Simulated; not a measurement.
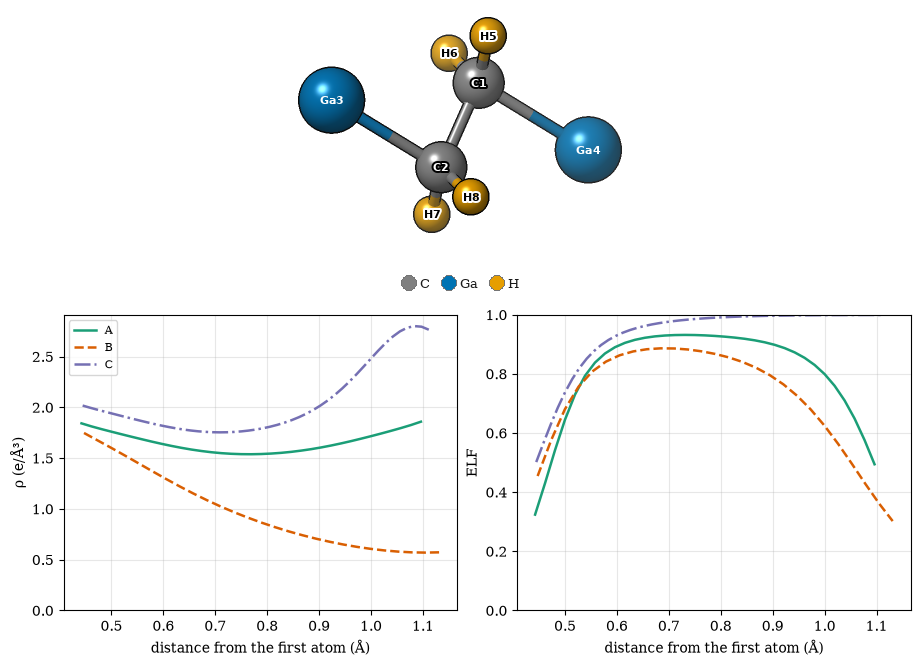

Figure. C2H4Ga2. Electron density and ELF along straight lines between neighbouring atoms. The curves leave out the atomic cores. The structure is drawn too.

Geometry: PBE-D3(BJ)/def2-SVP.

The calculation used isolated molecule in a Gaussian basis; Kohn-Sham density functional theory, functional PBE0.

```yaml
atoms:
  - { symbol: C, position_ang: [-0.1504, 1.6130, 1.1272] }
  - { symbol: C, position_ang: [-0.6012, 0.1582, 0.9118] }
  - { symbol: Ga, position_ang: [-2.5726, 0.8755, 1.0723] }
  - { symbol: Ga, position_ang: [1.8211, 0.8954, 0.9683] }
  - { symbol: H, position_ang: [-0.3756, 2.0485, 2.1243] }
  - { symbol: H, position_ang: [-0.4191, 2.3288, 0.3210] }
  - { symbol: H, position_ang: [-0.3765, -0.2770, -0.0855] }
  - { symbol: H, position_ang: [-0.3320, -0.5578, 1.7177] }
```

Which curve belongs to which contact (C–C, C–Ga and C–H)? The first atom named is at distance zero.

Curve A: C–C (1.54 Å): ρ is about 1.5 e/Å³ halfway; the ELF peaks at about 0.95 between the atoms, as expected for a covalent bond. Curve B: C–Ga (2.10 Å): ρ at the midpoint is about 0.58 e/Å³; the ELF peaks at about 0.90 in the valence shell of C, 0.7 Å from its nucleus, and is about 0.50 at the midpoint. Curve C: C–H (1.11 Å): ρ at the midpoint is about 1.9 e/Å³; the ELF climbs to about 1 towards the hydrogen, as it does in any bond to H: a covalent bond by its length.

Timing: the run behind this (8 atoms in its input) needed 7.8 s of wall time on 2 threads of Intel Xeon 6975P-C (Granite Rapids). Launch command: `dft run input.yaml --threads 2 --pin off --max-ram 4350MiB --events-out events.jsonl --progress --plain --runs-dir runs`. The host was shared, so the time is rough. The program was a development build.
